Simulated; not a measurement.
## Molecular dynamics, with input and output: CH6BFS (part 1 of 4)

CH6BFS, computed with RKS PBE/6-31G*.

It belongs to a series of runs on one base structure; here: dynamics from the highest image of the converged band. Figures and captions count atoms from 1; the log counts them from 0 in places.

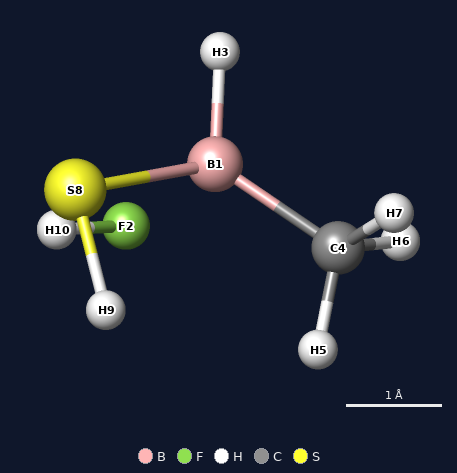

Fig. 1: The input geometry (ball-and-stick view, seen at a tilt; atoms are numbered from 1 in the order of the input). Bond lengths as drawn: B–C 1.58 Å, B–H 1.20 Å, B–S 1.99 Å, C–H 1.10 to 1.11 Å, F–H 1.15 Å and H–S 1.36 Å.

**Input file**
```yaml
crystal:
  periodic: [false, false, false]
  atoms:
    - { symbol: B, position_ang: [-0.003467, -0.324282, -0.046158] }
    - { symbol: F, position_ang: [-0.19657, -0.055773, 1.572671] }
    - { symbol: H, position_ang: [1.043009, 0.191337, -0.346063] }
    - { symbol: C, position_ang: [-1.351542, 0.000373, -0.800313] }
    - { symbol: H, position_ang: [-2.229037, -0.532477, -0.390632] }
    - { symbol: H, position_ang: [-1.571285, 1.082624, -0.756603] }
    - { symbol: H, position_ang: [-1.267728, -0.264318, -1.869507] }
    - { symbol: S, position_ang: [0.386623, -2.248284, 0.302644] }
    - { symbol: H, position_ang: [-0.895464, -2.707988, 0.266475] }
    - { symbol: H, position_ang: [0.083364, -1.170712, 1.573986] }
basis:
  gaussian: { orbitals: "6-31G*" }
hamiltonian:
  xc: pbe
md:
  timestep: 0.5
  n_steps: 200
  ensemble: nve
  temperature: 100.0
  initial_velocities: maxwell_boltzmann
  seed: 2356
```

Machine: 1 thread of Arm Neoverse V2, 24 GiB of memory available, shared host.

Launch command:
```bash
dft run input.yaml --threads 1 --pin off --max-ram 2048MiB --backend cpu --events-out ev --progress --plain --runs-dir out
```

**What the program printed**
```
Engine: dft, aarch64-unknown-linux-gnu
Functional definition: PBE
  parameter kappa = 0.804
  parameter beta = 0.06672455060314922
  exchange = pbe_x(kappa = kappa, mu = beta*pi^2/3)
  correlation = pbe_c(beta = beta)
922 factors; their error is unknown
mean field evaluation 1: about -15347.0721 eV, gradient 5.0e1 eV
mean field evaluation 2: about -15340.3722 eV, gradient 6.8e1 eV
mean field evaluation 4: about -15352.8689 eV, gradient 6.2e0 eV
mean field evaluation 8: about -15352.9014 eV, gradient 2.5e-1 eV
mean field evaluation 16: about -15352.9015 eV, gradient 1.5e-5 eV
mean field -15352.90153978 eV, -564.2087250165 hartree, gradient 1.5e-5 eV, S^2 0.000000; 0 other end points of the search recorded, 0 dependent functions left out
the calculation of the forces begins
reference -15352.90156560 eV, -564.2087259653 hartree; 21, 21 occupied and 55, 55 virtual orbitals, 922 factors
md step     0: t =     0.00 fs  T =   100.0 K  F+E_penalty+E_count = -15352.90153978 eV  E_kin = 0.103408 eV  conserved = -15352.79813178 eV  (27 SCF iters)
these checks for a lower state are left out or cut short: starts, cluster_reference, orbital_swaps, neighbouring_geometries, increment
922 factors; their error is unknown
mean field -15352.89932615 eV, -564.2086436671 hartree, gradient 1.4e-5 eV, S^2 0.000000; 0 other end points of the search recorded, 0 dependent functions left out
the calculation of the forces begins
reference -15352.89935196 eV, -564.2086446156 hartree; 21, 21 occupied and 55, 55 virtual orbitals, 922 factors
md step     1: t =     0.50 fs  T =    97.9 K  F+E_penalty+E_count = -15352.89932615 eV  E_kin = 0.101229 eV  conserved = -15352.79809687 eV  (31 SCF iters)
[... from here on the SCF iterations and repeated set-up lines of each step are left out, up to the last step ...]
md step     2: t =     1.00 fs  T =    92.1 K  F+E_penalty+E_count = -15352.89324506 eV  E_kin = 0.095241 eV  conserved = -15352.79800399 eV  (31 SCF iters)
md step     3: t =     1.50 fs  T =    84.0 K  F+E_penalty+E_count = -15352.88474915 eV  E_kin = 0.086873 eV  conserved = -15352.79787655 eV  (31 SCF iters)
md step     4: t =     2.00 fs  T =    75.5 K  F+E_penalty+E_count = -15352.87582225 eV  E_kin = 0.078070 eV  conserved = -15352.79775211 eV  (31 SCF iters)
md step     5: t =     2.50 fs  T =    68.4 K  F+E_penalty+E_count = -15352.86839564 eV  E_kin = 0.070727 eV  conserved = -15352.79766866 eV  (32 SCF iters)
md step     6: t =     3.00 fs  T =    63.9 K  F+E_penalty+E_count = -15352.86376405 eV  E_kin = 0.066115 eV  conserved = -15352.79764914 eV  (31 SCF iters)
md step     7: t =     3.50 fs  T =    62.4 K  F+E_penalty+E_count = -15352.86223182 eV  E_kin = 0.064539 eV  conserved = -15352.79769242 eV  (32 SCF iters)
md step     8: t =     4.00 fs  T =    63.2 K  F+E_penalty+E_count = -15352.86312838 eV  E_kin = 0.065354 eV  conserved = -15352.79777435 eV  (31 SCF iters)
md step     9: t =     4.50 fs  T =    65.1 K  F+E_penalty+E_count = -15352.86517092 eV  E_kin = 0.067310 eV  conserved = -15352.79786058 eV  (31 SCF iters)
md step    10: t =     5.00 fs  T =    66.8 K  F+E_penalty+E_count = -15352.86699864 eV  E_kin = 0.069079 eV  conserved = -15352.79791954 eV  (31 SCF iters)
md step    11: t =     5.50 fs  T =    67.4 K  F+E_penalty+E_count = -15352.86766467 eV  E_kin = 0.069732 eV  conserved = -15352.79793313 eV  (31 SCF iters)
md step    12: t =     6.00 fs  T =    66.7 K  F+E_penalty+E_count = -15352.86692325 eV  E_kin = 0.069023 eV  conserved = -15352.79790070 eV  (31 SCF iters)
md step    13: t =     6.50 fs  T =    65.2 K  F+E_penalty+E_count = -15352.86525532 eV  E_kin = 0.067420 eV  conserved = -15352.79783507 eV  (31 SCF iters)
md step    14: t =     7.00 fs  T =    63.7 K  F+E_penalty+E_count = -15352.86367649 eV  E_kin = 0.065920 eV  conserved = -15352.79775647 eV  (31 SCF iters)
md step    15: t =     7.50 fs  T =    63.6 K  F+E_penalty+E_count = -15352.86341824 eV  E_kin = 0.065732 eV  conserved = -15352.79768669 eV  (31 SCF iters)
md step    16: t =     8.00 fs  T =    65.7 K  F+E_penalty+E_count = -15352.86558116 eV  E_kin = 0.067937 eV  conserved = -15352.79764438 eV  (31 SCF iters)
md step    17: t =     8.50 fs  T =    70.8 K  F+E_penalty+E_count = -15352.87084175 eV  E_kin = 0.073201 eV  conserved = -15352.79764048 eV  (27 SCF iters)
md step    18: t =     9.00 fs  T =    78.9 K  F+E_penalty+E_count = -15352.87927316 eV  E_kin = 0.081596 eV  conserved = -15352.79767737 eV  (31 SCF iters)
md step    19: t =     9.50 fs  T =    89.5 K  F+E_penalty+E_count = -15352.89030894 eV  E_kin = 0.092561 eV  conserved = -15352.79774781 eV  (31 SCF iters)
md step    20: t =    10.00 fs  T =   101.6 K  F+E_penalty+E_count = -15352.90286105 eV  E_kin = 0.105025 eV  conserved = -15352.79783583 eV  (31 SCF iters)
md step    21: t =    10.50 fs  T =   113.8 K  F+E_penalty+E_count = -15352.91557556 eV  E_kin = 0.117656 eV  conserved = -15352.79791994 eV  (31 SCF iters)
md step    22: t =    11.00 fs  T =   124.9 K  F+E_penalty+E_count = -15352.92717708 eV  E_kin = 0.129200 eV  conserved = -15352.79797715 eV  (31 SCF iters)
md step    23: t =    11.50 fs  T =   134.3 K  F+E_penalty+E_count = -15352.93682394 eV  E_kin = 0.138833 eV  conserved = -15352.79799076 eV  (31 SCF iters)
md step    24: t =    12.00 fs  T =   141.6 K  F+E_penalty+E_count = -15352.94436552 eV  E_kin = 0.146409 eV  conserved = -15352.79795649 eV  (31 SCF iters)
md step    25: t =    12.50 fs  T =   147.5 K  F+E_penalty+E_count = -15352.95040289 eV  E_kin = 0.152517 eV  conserved = -15352.79788559 eV  (30 SCF iters)
md step    26: t =    13.00 fs  T =   153.1 K  F+E_penalty+E_count = -15352.95610617 eV  E_kin = 0.158304 eV  conserved = -15352.79780260 eV  (29 SCF iters)
md step    27: t =    13.50 fs  T =   159.7 K  F+E_penalty+E_count = -15352.96283452 eV  E_kin = 0.165099 eV  conserved = -15352.79773559 eV  (30 SCF iters)
md step    28: t =    14.00 fs  T =   168.3 K  F+E_penalty+E_count = -15352.97170332 eV  E_kin = 0.173999 eV  conserved = -15352.79770450 eV  (29 SCF iters)
md step    29: t =    14.50 fs  T =   179.4 K  F+E_penalty+E_count = -15352.98327578 eV  E_kin = 0.185564 eV  conserved = -15352.79771209 eV  (30 SCF iters)
md step    30: t =    15.00 fs  T =   193.2 K  F+E_penalty+E_count = -15352.99750452 eV  E_kin = 0.199758 eV  conserved = -15352.79774627 eV  (30 SCF iters)
md step    31: t =    15.50 fs  T =   209.0 K  F+E_penalty+E_count = -15353.01391330 eV  E_kin = 0.216127 eV  conserved = -15352.79778632 eV  (29 SCF iters)
md step    32: t =    16.00 fs  T =   226.4 K  F+E_penalty+E_count = -15353.03190967 eV  E_kin = 0.234095 eV  conserved = -15352.79781472 eV  (30 SCF iters)
md step    33: t =    16.50 fs  T =   244.9 K  F+E_penalty+E_count = -15353.05106739 eV  E_kin = 0.253245 eV  conserved = -15352.79782227 eV  (30 SCF iters)
md step    34: t =    17.00 fs  T =   264.5 K  F+E_penalty+E_count = -15353.07127467 eV  E_kin = 0.273464 eV  conserved = -15352.79781068 eV  (30 SCF iters)
md step    35: t =    17.50 fs  T =   285.2 K  F+E_penalty+E_count = -15353.09271682 eV  E_kin = 0.294927 eV  conserved = -15352.79779001 eV  (28 SCF iters)
md step    36: t =    18.00 fs  T =   307.5 K  F+E_penalty+E_count = -15353.11573262 eV  E_kin = 0.317960 eV  conserved = -15352.79777258 eV  (30 SCF iters)
md step    37: t =    18.50 fs  T =   331.6 K  F+E_penalty+E_count = -15353.14062059 eV  E_kin = 0.342851 eV  conserved = -15352.79776992 eV  (30 SCF iters)
md step    38: t =    19.00 fs  T =   357.5 K  F+E_penalty+E_count = -15353.16745904 eV  E_kin = 0.369669 eV  conserved = -15352.79779024 eV  (30 SCF iters)
md step    39: t =    19.50 fs  T =   385.0 K  F+E_penalty+E_count = -15353.19598479 eV  E_kin = 0.398149 eV  conserved = -15352.79783570 eV  (30 SCF iters)
md step    40: t =    20.00 fs  T =   413.6 K  F+E_penalty+E_count = -15353.22555620 eV  E_kin = 0.427654 eV  conserved = -15352.79790251 eV  (30 SCF iters)
md step    41: t =    20.50 fs  T =   442.2 K  F+E_penalty+E_count = -15353.25520461 eV  E_kin = 0.457222 eV  conserved = -15352.79798253 eV  (30 SCF iters)
md step    42: t =    21.00 fs  T =   469.7 K  F+E_penalty+E_count = -15353.28376585 eV  E_kin = 0.485702 eV  conserved = -15352.79806390 eV  (30 SCF iters)
md step    43: t =    21.50 fs  T =   495.1 K  F+E_penalty+E_count = -15353.31007660 eV  E_kin = 0.511945 eV  conserved = -15352.79813141 eV  (30 SCF iters)
md step    44: t =    22.00 fs  T =   517.4 K  F+E_penalty+E_count = -15353.33320832 eV  E_kin = 0.535037 eV  conserved = -15352.79817112 eV  (30 SCF iters)
md step    45: t =    22.50 fs  T =   536.2 K  F+E_penalty+E_count = -15353.35268138 eV  E_kin = 0.554507 eV  conserved = -15352.79817456 eV  (30 SCF iters)
md step    46: t =    23.00 fs  T =   551.6 K  F+E_penalty+E_count = -15353.36858866 eV  E_kin = 0.570446 eV  conserved = -15352.79814306 eV  (29 SCF iters)
md step    47: t =    23.50 fs  T =   564.2 K  F+E_penalty+E_count = -15353.38156018 eV  E_kin = 0.583470 eV  conserved = -15352.79809003 eV  (30 SCF iters)
md step    48: t =    24.00 fs  T =   574.9 K  F+E_penalty+E_count = -15353.39254238 eV  E_kin = 0.594504 eV  conserved = -15352.79803828 eV  (29 SCF iters)
md step    49: t =    24.50 fs  T =   584.5 K  F+E_penalty+E_count = -15353.40244294 eV  E_kin = 0.604432 eV  conserved = -15352.79801052 eV  (30 SCF iters)
md step    50: t =    25.00 fs  T =   593.5 K  F+E_penalty+E_count = -15353.41177644 eV  E_kin = 0.613757 eV  conserved = -15352.79801969 eV  (29 SCF iters)
md step    51: t =    25.50 fs  T =   601.9 K  F+E_penalty+E_count = -15353.42046492 eV  E_kin = 0.622403 eV  conserved = -15352.79806149 eV  (29 SCF iters)
md step    52: t =    26.00 fs  T =   609.0 K  F+E_penalty+E_count = -15353.42789669 eV  E_kin = 0.629780 eV  conserved = -15352.79811659 eV  (30 SCF iters)
md step    53: t =    26.50 fs  T =   614.1 K  F+E_penalty+E_count = -15353.43322331 eV  E_kin = 0.635065 eV  conserved = -15352.79815823 eV  (29 SCF iters)
md step    54: t =    27.00 fs  T =   616.6 K  F+E_penalty+E_count = -15353.43577374 eV  E_kin = 0.637611 eV  conserved = -15352.79816302 eV  (28 SCF iters)
md step    55: t =    27.50 fs  T =   616.3 K  F+E_penalty+E_count = -15353.43541609 eV  E_kin = 0.637295 eV  conserved = -15352.79812071 eV  (29 SCF iters)
md step    56: t =    28.00 fs  T =   613.8 K  F+E_penalty+E_count = -15353.43272410 eV  E_kin = 0.634687 eV  conserved = -15352.79803679 eV  (29 SCF iters)
md step    57: t =    28.50 fs  T =   610.2 K  F+E_penalty+E_count = -15353.42890491 eV  E_kin = 0.630976 eV  conserved = -15352.79792933 eV  (29 SCF iters)
md step    58: t =    29.00 fs  T =   607.0 K  F+E_penalty+E_count = -15353.42553493 eV  E_kin = 0.627713 eV  conserved = -15352.79782201 eV  (29 SCF iters)
md step    59: t =    29.50 fs  T =   605.8 K  F+E_penalty+E_count = -15353.42419469 eV  E_kin = 0.626456 eV  conserved = -15352.79773917 eV  (29 SCF iters)
md step    60: t =    30.00 fs  T =   607.7 K  F+E_penalty+E_count = -15353.42609482 eV  E_kin = 0.628395 eV  conserved = -15352.79769944 eV  (29 SCF iters)
md step    61: t =    30.50 fs  T =   613.2 K  F+E_penalty+E_count = -15353.43179014 eV  E_kin = 0.634079 eV  conserved = -15352.79771107 eV  (29 SCF iters)
md step    62: t =    31.00 fs  T =   622.1 K  F+E_penalty+E_count = -15353.44104885 eV  E_kin = 0.643278 eV  conserved = -15352.79777113 eV  (29 SCF iters)
md step    63: t =    31.50 fs  T =   633.4 K  F+E_penalty+E_count = -15353.45289570 eV  E_kin = 0.655029 eV  conserved = -15352.79786694 eV  (29 SCF iters)
md step    64: t =    32.00 fs  T =   645.8 K  F+E_penalty+E_count = -15353.46581234 eV  E_kin = 0.667835 eV  conserved = -15352.79797776 eV  (29 SCF iters)
md step    65: t =    32.50 fs  T =   657.6 K  F+E_penalty+E_count = -15353.47805943 eV  E_kin = 0.679980 eV  conserved = -15352.79807983 eV  (29 SCF iters)
md step    66: t =    33.00 fs  T =   667.2 K  F+E_penalty+E_count = -15353.48805465 eV  E_kin = 0.689905 eV  conserved = -15352.79814976 eV  (29 SCF iters)
md step    67: t =    33.50 fs  T =   673.6 K  F+E_penalty+E_count = -15353.49472899 eV  E_kin = 0.696557 eV  conserved = -15352.79817180 eV  (29 SCF iters)
md step    68: t =    34.00 fs  T =   676.6 K  F+E_penalty+E_count = -15353.49776245 eV  E_kin = 0.699619 eV  conserved = -15352.79814314 eV  (29 SCF iters)
md step    69: t =    34.50 fs  T =   676.5 K  F+E_penalty+E_count = -15353.49762060 eV  E_kin = 0.699545 eV  conserved = -15352.79807580 eV  (29 SCF iters)
md step    70: t =    35.00 fs  T =   674.4 K  F+E_penalty+E_count = -15353.49536155 eV  E_kin = 0.697368 eV  conserved = -15352.79799348 eV  (29 SCF iters)
md step    71: t =    35.50 fs  T =   671.5 K  F+E_penalty+E_count = -15353.49226161 eV  E_kin = 0.694337 eV  conserved = -15352.79792419 eV  (29 SCF iters)
md step    72: t =    36.00 fs  T =   668.7 K  F+E_penalty+E_count = -15353.48938196 eV  E_kin = 0.691493 eV  conserved = -15352.79788930 eV  (29 SCF iters)
md step    73: t =    36.50 fs  T =   666.6 K  F+E_penalty+E_count = -15353.48723758 eV  E_kin = 0.689342 eV  conserved = -15352.79789582 eV  (29 SCF iters)
md step    74: t =    37.00 fs  T =   665.1 K  F+E_penalty+E_count = -15353.48568715 eV  E_kin = 0.687753 eV  conserved = -15352.79793459 eV  (27 SCF iters)
md step    75: t =    37.50 fs  T =   663.5 K  F+E_penalty+E_count = -15353.48407100 eV  E_kin = 0.686085 eV  conserved = -15352.79798614 eV  (29 SCF iters)
md step    76: t =    38.00 fs  T =   661.0 K  F+E_penalty+E_count = -15353.48151991 eV  E_kin = 0.683492 eV  conserved = -15352.79802751 eV  (28 SCF iters)
md step    77: t =    38.50 fs  T =   656.9 K  F+E_penalty+E_count = -15353.47731446 eV  E_kin = 0.679274 eV  conserved = -15352.79804047 eV  (28 SCF iters)
md step    78: t =    39.00 fs  T =   651.0 K  F+E_penalty+E_count = -15353.47117477 eV  E_kin = 0.673158 eV  conserved = -15352.79801662 eV  (28 SCF iters)
md step    79: t =    39.50 fs  T =   643.5 K  F+E_penalty+E_count = -15353.46340592 eV  E_kin = 0.665450 eV  conserved = -15352.79795638 eV  (28 SCF iters)
md step    80: t =    40.00 fs  T =   635.4 K  F+E_penalty+E_count = -15353.45488561 eV  E_kin = 0.657015 eV  conserved = -15352.79787039 eV  (28 SCF iters)
md step    81: t =    40.50 fs  T =   627.7 K  F+E_penalty+E_count = -15353.44690299 eV  E_kin = 0.649128 eV  conserved = -15352.79777525 eV  (28 SCF iters)
md step    82: t =    41.00 fs  T =   622.0 K  F+E_penalty+E_count = -15353.44089821 eV  E_kin = 0.643207 eV  conserved = -15352.79769072 eV  (28 SCF iters)
md step    83: t =    41.50 fs  T =   619.4 K  F+E_penalty+E_count = -15353.43815513 eV  E_kin = 0.640521 eV  conserved = -15352.79763444 eV  (28 SCF iters)
md step    84: t =    42.00 fs  T =   620.7 K  F+E_penalty+E_count = -15353.43951678 eV  E_kin = 0.641897 eV  conserved = -15352.79761972 eV  (28 SCF iters)
md step    85: t =    42.50 fs  T =   626.2 K  F+E_penalty+E_count = -15353.44518147 eV  E_kin = 0.647530 eV  conserved = -15352.79765098 eV  (28 SCF iters)
md step    86: t =    43.00 fs  T =   635.3 K  F+E_penalty+E_count = -15353.45463744 eV  E_kin = 0.656915 eV  conserved = -15352.79772203 eV  (28 SCF iters)
md step    87: t =    43.50 fs  T =   646.9 K  F+E_penalty+E_count = -15353.46676308 eV  E_kin = 0.668947 eV  conserved = -15352.79781637 eV  (28 SCF iters)
md step    88: t =    44.00 fs  T =   659.7 K  F+E_penalty+E_count = -15353.48008456 eV  E_kin = 0.682173 eV  conserved = -15352.79791169 eV  (28 SCF iters)
md step    89: t =    44.50 fs  T =   672.2 K  F+E_penalty+E_count = -15353.49313068 eV  E_kin = 0.695146 eV  conserved = -15352.79798459 eV  (28 SCF iters)
md step    90: t =    45.00 fs  T =   683.5 K  F+E_penalty+E_count = -15353.50479119 eV  E_kin = 0.706773 eV  conserved = -15352.79801861 eV  (28 SCF iters)
md step    91: t =    45.50 fs  T =   692.9 K  F+E_penalty+E_count = -15353.51456183 eV  E_kin = 0.716551 eV  conserved = -15352.79801118 eV  (28 SCF iters)
md step    92: t =    46.00 fs  T =   700.7 K  F+E_penalty+E_count = -15353.52258345 eV  E_kin = 0.724609 eV  conserved = -15352.79797416 eV  (29 SCF iters)
md step    93: t =    46.50 fs  T =   707.4 K  F+E_penalty+E_count = -15353.52945808 eV  E_kin = 0.731529 eV  conserved = -15352.79792887 eV  (28 SCF iters)
md step    94: t =    47.00 fs  T =   713.7 K  F+E_penalty+E_count = -15353.53591486 eV  E_kin = 0.738017 eV  conserved = -15352.79789813 eV  (26 SCF iters)
md step    95: t =    47.50 fs  T =   720.0 K  F+E_penalty+E_count = -15353.54246185 eV  E_kin = 0.744566 eV  conserved = -15352.79789547 eV  (28 SCF iters)
md step    96: t =    48.00 fs  T =   726.5 K  F+E_penalty+E_count = -15353.54917077 eV  E_kin = 0.751249 eV  conserved = -15352.79792152 eV  (28 SCF iters)
md step    97: t =    48.50 fs  T =   732.7 K  F+E_penalty+E_count = -15353.55566402 eV  E_kin = 0.757699 eV  conserved = -15352.79796545 eV  (28 SCF iters)
md step    98: t =    49.00 fs  T =   738.1 K  F+E_penalty+E_count = -15353.56128128 eV  E_kin = 0.763271 eV  conserved = -15352.79801047 eV  (28 SCF iters)
md step    99: t =    49.50 fs  T =   742.0 K  F+E_penalty+E_count = -15353.56533467 eV  E_kin = 0.767293 eV  conserved = -15352.79804176 eV  (28 SCF iters)
md step   100: t =    50.00 fs  T =   743.9 K  F+E_penalty+E_count = -15353.56734210 eV  E_kin = 0.769292 eV  conserved = -15352.79805009 eV  (28 SCF iters)
md step   101: t =    50.50 fs  T =   743.8 K  F+E_penalty+E_count = -15353.56717131 eV  E_kin = 0.769137 eV  conserved = -15352.79803427 eV  (28 SCF iters)
md step   102: t =    51.00 fs  T =   741.8 K  F+E_penalty+E_count = -15353.56506724 eV  E_kin = 0.767068 eV  conserved = -15352.79799883 eV  (28 SCF iters)
md step   103: t =    51.50 fs  T =   738.5 K  F+E_penalty+E_count = -15353.56158438 eV  E_kin = 0.763632 eV  conserved = -15352.79795199 eV  (28 SCF iters)
md step   104: t =    52.00 fs  T =   734.5 K  F+E_penalty+E_count = -15353.55745909 eV  E_kin = 0.759556 eV  conserved = -15352.79790349 eV  (28 SCF iters)
md step   105: t =    52.50 fs  T =   730.7 K  F+E_penalty+E_count = -15353.55345961 eV  E_kin = 0.755598 eV  conserved = -15352.79786117 eV  (28 SCF iters)
```

Time and hardware: the PBE/6-31G* dynamics run behind this (10 atoms in its input) needed 6.2 min of wall time on one thread of Arm Neoverse V2. The machine was shared with other jobs. The program was a development build.
